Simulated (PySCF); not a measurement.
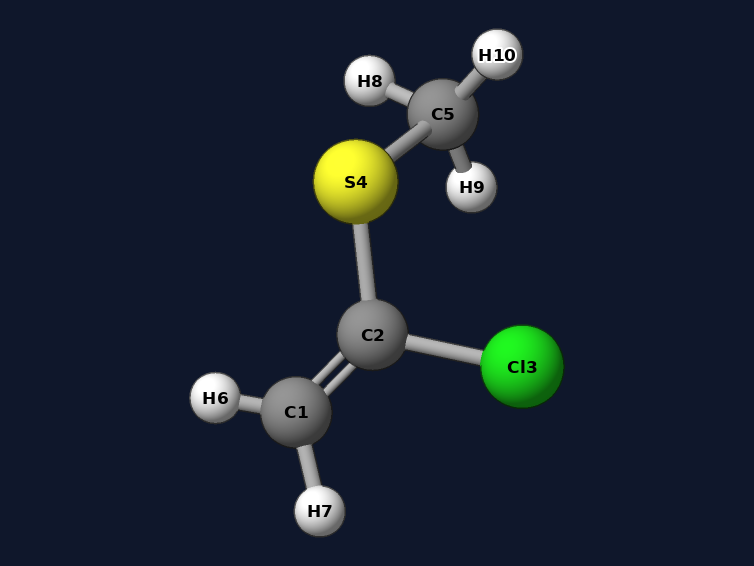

The questions are on isotropic NMR shieldings of the C atoms. Geometry: a frame of a GFN2-xTB molecular-dynamics simulation, not a minimum. Level of theory: GIAO PBE0/pcSseg-1 NMR shielding, non-relativistic, gas phase (PySCF 2.14.0).

Give the isotropic NMR shieldings of the C atoms atom by atom.

| atom | σ (ppm) |
| --- | --- |
| C1 | 70.9 |
| C2 | 37.9 |
| C5 | 163.1 |

Time and hardware: the PBE0/pcSseg-1 NMR shielding run behind this (10 atoms in its input) took 21 s of wall time on one thread (processor not recorded).
